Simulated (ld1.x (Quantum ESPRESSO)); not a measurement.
Run report: Eu, pseudopotential generation

System: europium (Eu, Z = 63), core [Kr] 4d10 4f6, reference valence 5s2 5p6 5d1 6s2 6p0, valence charge 11.
Method: PAW potential, revPBE, scalar-relativistic, made with ld1.x (Quantum ESPRESSO) 7.5.

**Input**
```
 &input
   title='Eu', zed=63., rel=1, dft='REVPBE', iswitch=3,
   config='[Xe] 4f6 5d1 6s2 6p0',
   nld=3, rlderiv=3.75, eminld=-6.0, emaxld=5.0, deld=0.02
 /
 &inputp
   pseudotype=3, lpaw=.true., tm=.true., lloc=-1, rcloc=3.25,
   nlcc=.false.,
   which_augfun='PSQ', rmatch_augfun_nc=.true.,
   file_pseudopw='Eu.UPF', file_wfcaegen='ae.wfc', file_wfcncgen='nc.wfc', file_beta='beta', file_chi='chi', file_wfcusgen='us.wfc'
 /
6
5S  1  0   2.00   0.00  1.95  2.65  0.0
6S  2  0   2.00   0.00  1.95  2.65  0.0
5P  2  1   6.00   0.00  2.10  2.30  0.0
6P  3  1   0.00   0.00  2.10  2.30  0.0
5D  3  2   1.00   0.00  3.20  3.45  0.0
5D  3  2   0.00   0.35  3.20  3.45  0.0
 &test
   configts(1)='5s2 5p6 5d1 6s2 6p0'
 /
```

Launched with:
```bash
ld1.x < Eu.in > Eu.out
```

**The program's output**
```
     Program LD1 v.7.5
     --------------------------- All-electron run ----------------------------

     Eu
     scalar relativistic calculation

     atomic number is 63.00
     dft =REVPBE   lsd =0 sic =0 latt =0  beta=0.20 tr2=1.0E-14
     Exchange-correlation= REVPBE
                           (   1   4   4   4   0   0   0)
     mesh =1261 r(mesh) = 100.16965 a.u. xmin = -7.00 dx = 0.01250
     1 Ry =  13.60569312 eV, c = 137.03599908

     n l     nl                  e(Ry)          e(Ha)          e(eV)
     1 0     1S 1( 2.00)     -3555.8006     -1777.9003    -48379.1314
     2 0     2S 1( 2.00)      -584.3297      -292.1648     -7950.2100
     2 1     2P 1( 6.00)      -520.5954      -260.2977     -7083.0619
     3 0     3S 1( 2.00)      -129.0358       -64.5179     -1755.6221
     3 1     3P 1( 6.00)      -109.2068       -54.6034     -1485.8344
     4 0     4S 1( 2.00)       -26.0364       -13.0182      -354.2431
     4 1     4P 1( 6.00)       -19.5047        -9.7524      -265.3753
     3 2     3D 1(10.00)       -82.7213       -41.3607     -1125.4810
     5 0     5S 1( 2.00)        -3.5440        -1.7720       -48.2185
     5 1     5P 1( 6.00)        -1.9575        -0.9787       -26.6326
     4 2     4D 1(10.00)       -10.4065        -5.2032      -141.5871
     4 3     4F 1( 6.00)        -0.6131        -0.3065        -8.3416
     5 2     5D 1( 1.00)        -0.1909        -0.0954        -2.5968
     6 0     6S 1( 2.00)        -0.2950        -0.1475        -4.0143
     6 1     6P 1( 0.00)        -0.0972        -0.0486        -1.3219

     final scf error:  8.8E-15 reached in  30 iterations

     Etot =  -21688.465274 Ry,  -10844.232637 Ha, -295086.602833 eV

     Ekin =   23237.976645 Ry,   11618.988322 Ha,  316168.779027 eV
     Encl =  -52838.014396 Ry,  -26419.007198 Ha, -718897.809095 eV
     Eh   =    8395.457336 Ry,    4197.728668 Ha,  114226.016147 eV
     Exc  =    -483.884860 Ry,    -241.942430 Ha,   -6583.588912 eV

     normalization and overlap integrals

     s(1S/1S) =  1.000000  <r> =   0.0223  <r2> =    0.0007  r(max) =   0.0142
     s(2S/2S) =  1.000000  <r> =   0.0951  <r2> =    0.0107  r(max) =   0.0806
     s(2P/2P) =  1.000000  <r> =   0.0839  <r2> =    0.0086  r(max) =   0.0652
     s(3S/3S) =  1.000000  <r> =   0.2495  <r2> =    0.0711  r(max) =   0.2275
     s(3P/3P) =  1.000000  <r> =   0.2480  <r2> =    0.0713  r(max) =   0.2247
     s(4S/4S) =  1.000000  <r> =   0.5653  <r2> =    0.3605  r(max) =   0.5256
     s(4P/4P) =  1.000000  <r> =   0.5982  <r2> =    0.4068  r(max) =   0.5526
     s(3D/3D) =  1.000000  <r> =   0.2260  <r2> =    0.0600  r(max) =   0.1839
     s(5S/5S) =  1.000000  <r> =   1.3594  <r2> =    2.0776  r(max) =   1.2145
     s(5P/5P) =  1.000000  <r> =   1.5880  <r2> =    2.8645  r(max) =   1.3763
     s(4D/4D) =  1.000000  <r> =   0.6512  <r2> =    0.4918  r(max) =   0.5737
     s(4F/4F) =  1.000000  <r> =   0.8938  <r2> =    1.0533  r(max) =   0.5882
     s(5D/5D) =  1.000000  <r> =   2.8556  <r2> =   10.1018  r(max) =   1.9776
     s(6S/6S) =  1.000000  <r> =   4.0581  <r2> =   18.7214  r(max) =   3.4707
     s(6P/6P) =  1.000000  <r> =   5.7612  <r2> =   38.4711  r(max) =   4.6268

     ------------------------ End of All-electron run ------------------------

     --------------------- Generating PAW atomic setup --------------------

      Generating local potential from pseudized AE potential:
      Matching radius rcloc =   3.2500

      Local pseudo, rcloc= 3.260 Estimated cut-off energy=     2.24 Ry

      Computing core charge for PAW:

       r > 1.03 : true rho core
       r < 1.03 : rho core = a sin(br)/r    a=  19.88  b=   2.58

      Integrated core pseudo-charge :  11.18
      Wfc-us  5S rcutus= 2.669  Estimated cut-off energy=     8.15 Ry
      Wfc-us  6S rcutus= 2.669  Estimated cut-off energy=    16.59 Ry
      Wfc-us  5P rcutus= 2.298  Estimated cut-off energy=    15.95 Ry
      Wfc-us  6P rcutus= 2.298  Estimated cut-off energy=    28.44 Ry
      Wfc-us  5D rcutus= 3.428  Estimated cut-off energy=     9.83 Ry
      Wfc-us  5D rcutus= 3.428  Estimated cut-off energy=    16.22 Ry

     Required augmentation: PSQ   radius:    3.450000

     Q pseudized with Bessel functions
     Expected ecutrho=      99.0807 due to l1=  1   l2=  2

 %%%%%%%%%%%%%%%%%%%%%%%%%%%%%%%%%%%%%%%%%%%%%%%%%%%%%%%%%%%%%%%%%%%%%%%%%%%%%%
     Error in routine new_paw_hamiltonian (1):
     negative rho
 %%%%%%%%%%%%%%%%%%%%%%%%%%%%%%%%%%%%%%%%%%%%%%%%%%%%%%%%%%%%%%%%%%%%%%%%%%%%%%

     stopping ...
```

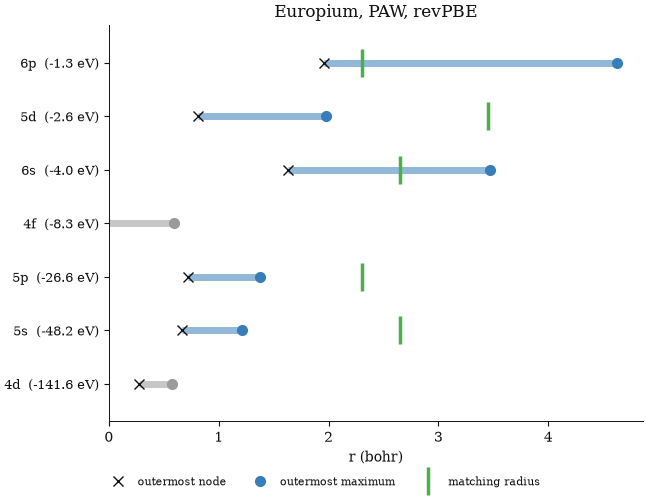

Fig. 1: Outer shells of the all-electron reference atom: each bar runs from the outermost node (or the nucleus) to the outermost maximum of u(r); the tick is the radius chosen for the pseudo-wave. Shells without a tick have no pseudo-wave of their own. Levels, nodes and maxima are from ld1.x, scalar-relativistic.

- Radii against the shells: 5s: 2.65 bohr, outside the maximum; 5p: 2.30 bohr, outside the maximum; 6s: 2.65 bohr, between node and maximum; 5d: 3.45 bohr, outside the maximum; 6p: 2.30 bohr, between node and maximum.

**What the run reported**

- outcome: ended with an error
- hardware: 1 CPU thread, shared host
- wall time: 0.92 s

**Diagnosis**

The generator stopped with the message “new_paw_hamiltonian: negative rho”. In words: the spherical valence density built from the smooth waves and the augmentation charge turned negative at some radius. The open f shell is frozen into the core, so the potential fits one valence alone and carries no f magnetism.
